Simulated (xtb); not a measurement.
## Frequency calculation of C₇H₈ (part 2 of 2)

C₇H₈; GFN2-xTB (xtb 6.7.1). The geometry was optimised with GFN2-xTB. The settings are looser than a standard set-up, so the numbers are not reference values.

Geometry of the input (Å):
```
C  0.5098  -1.6943  1.6416
C  -0.0268  -1.3893  0.2849
C  -0.1189  -0.1591  -0.2425
C  0.2672  1.1126  0.3598
C  0.0009  2.0920  -0.5232
C  -0.5645  1.5053  -1.7262
C  -0.6384  0.1722  -1.5664
H  -0.0741  -1.1810  2.4054
H  1.5383  -1.3450  1.7309
H  0.4856  -2.7615  1.8433
H  -0.3633  -2.2312  -0.3067
H  0.6889  1.2155  1.3417
H  0.1676  3.1464  -0.3908
H  -0.8651  2.0740  -2.5879
H  -1.0072  -0.5565  -2.2639
```

Output, continued:
```
 ---------------------------------------------------------------------------
     1   6 C    3.996 --     2 C    1.049    10 H    0.988     9 H    0.962
                             8 H    0.962
     2   6 C    3.986 --     3 C    1.727     1 C    1.049    11 H    0.967
     3   6 C    3.988 --     2 C    1.727     4 C    1.090     7 C    1.085
     4   6 C    3.987 --     5 C    1.758     3 C    1.090    12 H    0.973
                             7 C    0.103
     5   6 C    3.990 --     4 C    1.758     6 C    1.121    13 H    0.974
     6   6 C    3.990 --     7 C    1.761     5 C    1.121    14 H    0.974
     7   6 C    3.987 --     6 C    1.761     3 C    1.085    15 H    0.973
                             4 C    0.103
     8   1 H    0.996 --     1 C    0.962
Molecule has the following symmetry elements: (sigma)
It seems to be the Cs point group
     9   1 H    0.996 --     1 C    0.962
    10   1 H    0.998 --     1 C    0.988
    11   1 H    0.998 --     2 C    0.967
    12   1 H    0.999 --     4 C    0.973
    13   1 H    0.999 --     5 C    0.974
    14   1 H    0.999 --     6 C    0.974
    15   1 H    1.000 --     7 C    0.973
 ---------------------------------------------------------------------------

Topologies differ in total number of bonds
Writing topology from bond orders to xtbtopo.mol

molecular dipole:
                 x           y           z       tot (Debye)
 q only:        0.112      -0.452       0.382
   full:        0.112      -0.472       0.387       1.578
molecular quadrupole (traceless):
                xx          xy          yy          xz          yz          zz
 q only:       -1.054      -0.144       0.552       0.678      -0.818       0.503
  q+dip:       -4.050       0.377       3.222       2.342      -1.189       0.827
   full:       -2.066       0.075       1.528       1.214      -0.857       0.538

           -------------------------------------------------
          |               Frequency Printout                |
           -------------------------------------------------
 projected vibrational frequencies (cm⁻¹)
eigval :       -0.00    -0.00     0.00     0.00     0.00     0.00
eigval :     -115.00   132.08   192.27   265.69   456.57   519.90
eigval :      599.19   653.12   762.54   782.64   802.97   824.53
eigval :      862.72   865.32   906.58  1016.17  1028.84  1046.38
eigval :     1084.78  1094.57  1128.94  1170.72  1251.06  1303.16
eigval :     1333.41  1397.13  1471.54  1476.91  1525.90  1603.84
eigval :     1671.73  2998.68  3009.11  3044.97  3052.66  3118.83
eigval :     3125.23  3141.11  3145.11
 reduced masses (amu)
   1: 10.21   2: 10.87   3: 10.11   4: 10.44   5: 10.21   6: 10.09   7:  1.37   8:  9.43
   9:  9.04  10:  8.02  11:  9.56  12:  9.21  13:  8.88  14: 10.04  15:  3.02  16: 11.02
  17:  4.54  18:  3.48  19:  3.67  20:  3.39  21:  8.72  22:  4.64  23:  5.41  24:  6.06
  25:  2.52  26:  2.05  27:  8.47  28:  6.05  29:  5.93  30:  7.67  31:  6.83  32:  3.15
  33:  1.58  34:  1.74  35: 11.47  36: 11.28  37: 11.76  38:  1.93  39:  1.50  40:  1.69
  41:  1.84  42:  1.79  43:  1.83  44:  1.94  45:  1.94
 IR intensities (km·mol⁻¹)
   1:  6.53   2:  0.03   3:  1.01   4:  2.05   5:  2.35   6: 12.53   7:  1.82   8:  4.37
   9:  5.81  10:  3.07  11: 48.19  12:  0.81  13:  3.04  14: 40.67  15:  6.10  16:  6.08
  17: 24.46  18:  8.01  19:  1.10  20:  0.33  21: 27.54  22: 22.94  23:  4.47  24:160.19
  25:  1.33  26:  5.75  27: 39.54  28: 20.05  29:  6.63  30: 20.52  31:  1.41  32: 10.10
  33:  5.42  34: 12.12  35:224.56  36:  3.65  37:392.13  38: 17.00  39:  8.25  40: 85.39
  41:234.80  42: 37.66  43: 64.70  44: 47.16  45: 46.63
 Raman intensities (Ä⁴*amu⁻¹)
   1:  0.00   2:  0.00   3:  0.00   4:  0.00   5:  0.00   6:  0.00   7:  0.00   8:  0.00
   9:  0.00  10:  0.00  11:  0.00  12:  0.00  13:  0.00  14:  0.00  15:  0.00  16:  0.00
  17:  0.00  18:  0.00  19:  0.00  20:  0.00  21:  0.00  22:  0.00  23:  0.00  24:  0.00
  25:  0.00  26:  0.00  27:  0.00  28:  0.00  29:  0.00  30:  0.00  31:  0.00  32:  0.00
  33:  0.00  34:  0.00  35:  0.00  36:  0.00  37:  0.00  38:  0.00  39:  0.00  40:  0.00
  41:  0.00  42:  0.00  43:  0.00  44:  0.00  45:  0.00
 output can be read by thermo (or use thermo option).
 writing <g98.out> molden fake output.
 recommended (thermochemical) frequency scaling factor: 1.0
           -------------------------------------------------
          |             Thermodynamic Functions             |
           -------------------------------------------------

cs  symmetry found (for desy threshold:  0.10E+00) used in thermo

          ...................................................
          :                      SETUP                      :
          :.................................................:
          :  # frequencies                          38      :
          :  # imaginary freq.                       1      :
          :  linear?                             false      :
          :  only rotor calc.                    false      :
          :  symmetry                               cs      :
          :  rotational number                       1      :
          :  scaling factor                  1.0000000      :
          :  rotor cutoff                   50.0000000 cm⁻¹ :
          :  imag. cutoff                  -20.0000000 cm⁻¹ :
          :.................................................:

    mode    ω/cm⁻¹     T·S(HO)/kcal·mol⁻¹    T·S(FR)/kcal·mol⁻¹   T·S(vib)
   ------------------------------------------------------------------------
       1    132.08    -0.86926 ( 97.99%)    -0.76861 (  2.01%)    -0.86723
       2    192.27    -0.65768 ( 99.54%)    -0.65744 (  0.46%)    -0.65768
       3    265.69    -0.48421 ( 99.87%)    -0.56164 (  0.13%)    -0.48431
   ------------------------------------------------------------------------

   temp. (K)  partition function   enthalpy   heat capacity  entropy
                                   cal/mol     cal/K/mol   cal/K/mol   J/K/mol
 298.15  VIB   7.88                 2025.358     17.217     10.890
         ROT  0.184E+06              888.752      2.981     27.077
         INT  0.145E+07             2914.111     20.198     37.967
         TR   0.856E+27             1481.254      4.968     39.456
         TOT                        4395.3645    25.1657    77.4228   323.9369

       T/K    H(0)-H(T)+PV         H(T)/Eh          T*S/Eh         G(T)/Eh
   ------------------------------------------------------------------------
    298.15    0.700446E-02    0.129722E+00    0.367861E-01    0.929362E-01
   ------------------------------------------------------------------------

         :::::::::::::::::::::::::::::::::::::::::::::::::::::
         ::                  THERMODYNAMIC                  ::
         :::::::::::::::::::::::::::::::::::::::::::::::::::::
         :: total free energy         -18.906201424283 Eh   ::
         ::.................................................::
         :: total energy              -18.999137657166 Eh   ::
         :: zero point energy           0.122717832278 Eh   ::
         :: G(RRHO) w/o ZPVE           -0.029781599394 Eh   ::
         :: G(RRHO) contrib.            0.092936232883 Eh   ::
         :::::::::::::::::::::::::::::::::::::::::::::::::::::
imag cut-off (cm-1) :    5.00
 found            1  significant imaginary frequency
 writing imag mode distorted coords to xtbhess.xyz
 for further optimization.

           -------------------------------------------------
          | TOTAL ENERGY              -18.999137657166 Eh   |
          | TOTAL ENTHALPY            -18.869415365760 Eh   |
          | TOTAL FREE ENERGY         -18.906201424283 Eh   |
          | GRADIENT NORM               0.000121084474 Eh/α |
          | HOMO-LUMO GAP               2.351681703541 eV   |
           -------------------------------------------------

------------------------------------------------------------------------
------------------------------------------------------------------------
 total:
 *  cpu-time:     0 d,  0 h,  0 min,  0.815 sec
 * ratio c/w:     0.995 speedup
 SCF:
 *  cpu-time:     0 d,  0 h,  0 min,  0.013 sec
 * ratio c/w:     0.980 speedup
 analytical hessian:
 *  cpu-time:     0 d,  0 h,  0 min,  0.783 sec
 * ratio c/w:     0.995 speedup
```

File vibspectrum:
```
$vibrational spectrum
#  mode     symmetry     wave number   IR intensity    selection rules
#                         cm**(-1)      (km*mol⁻¹)        IR
     1                      -0.00         0.00000          -
     2                      -0.00         0.00000          -
     3                       0.00         0.00000          -
     4                       0.00         0.00000          -
     5                       0.00         0.00000          -
     6                       0.00         0.00000          -
     7        a           -115.00         1.81726         YES
     8        a            132.08         4.37441         YES
     9        a            192.27         5.81129         YES
    10        a            265.69         3.07408         YES
    11        a            456.57        48.18678         YES
    12        a            519.90         0.80992         YES
    13        a            599.19         3.04335         YES
    14        a            653.12        40.67470         YES
    15        a            762.54         6.09553         YES
    16        a            782.64         6.07864         YES
    17        a            802.97        24.46210         YES
    18        a            824.53         8.00594         YES
    19        a            862.72         1.10040         YES
    20        a            865.32         0.33288         YES
    21        a            906.58        27.54191         YES
    22        a           1016.17        22.94006         YES
    23        a           1028.84         4.46860         YES
    24        a           1046.38       160.19139         YES
    25        a           1084.78         1.33047         YES
    26        a           1094.57         5.75281         YES
    27        a           1128.94        39.54457         YES
    28        a           1170.72        20.05093         YES
    29        a           1251.06         6.63204         YES
    30        a           1303.16        20.51553         YES
    31        a           1333.41         1.40591         YES
    32        a           1397.13        10.09712         YES
    33        a           1471.54         5.41662         YES
    34        a           1476.91        12.12437         YES
    35        a           1525.90       224.55834         YES
    36        a           1603.84         3.65479         YES
    37        a           1671.73       392.12554         YES
    38        a           2998.68        17.00013         YES
    39        a           3009.11         8.25341         YES
    40        a           3044.97        85.38936         YES
    41        a           3052.66       234.80081         YES
    42        a           3118.83        37.65825         YES
    43        a           3125.23        64.69946         YES
    44        a           3141.11        47.16155         YES
    45        a           3145.11        46.63071         YES
$end
```

Standard error:
```
normal termination of xtb
```

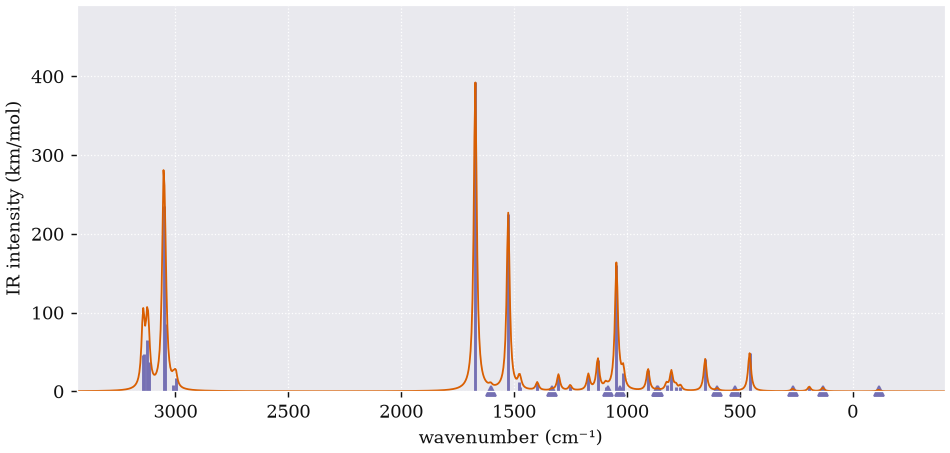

Fig. 1: Harmonic infrared spectrum, unscaled: sticks (degenerate modes added up, dark ones marked on the axis) with a Lorentzian envelope of 16 cm⁻¹ full width, scaled to the tallest stick; imaginary modes are drawn at negative wavenumbers. 39 modes from 115i to 3145 cm⁻¹, 1 imaginary beyond 8i (115i cm⁻¹): a first-order saddle point, if the geometry is stationary. The strongest line is at 1672 cm⁻¹ (392 km/mol).

Results in brief:

| quantity | value |
| --- | --- |
| outcome | converged |
| electrons treated | 36 |
| total energy | −18.999138 hartree |
| dispersion energy | −0.010159 hartree |
| basis functions | 36 |
| HOMO | −9.92 eV |
| LUMO | −7.57 eV |
| zero-point energy | 0.122718 hartree |
| dipole moment | 1.58 D |
| wavenumbers, lowest and highest | 115i and 3145 cm⁻¹ |
| hardware | 1 thread of Intel Xeon @ 2.70GHz, 189 GiB of memory available, shared host |
| wall time | 0.85 s |
| peak memory | 0.07 GiB |

Notes:

Settings noted for this run: method = gfn2-xtb; task = frequencies; x = {"hess_scc_accuracy": 10}; geo = {"prev": "A"}. These settings are looser than, or depart from, a standard set-up, so the numbers are not reference values for this system.
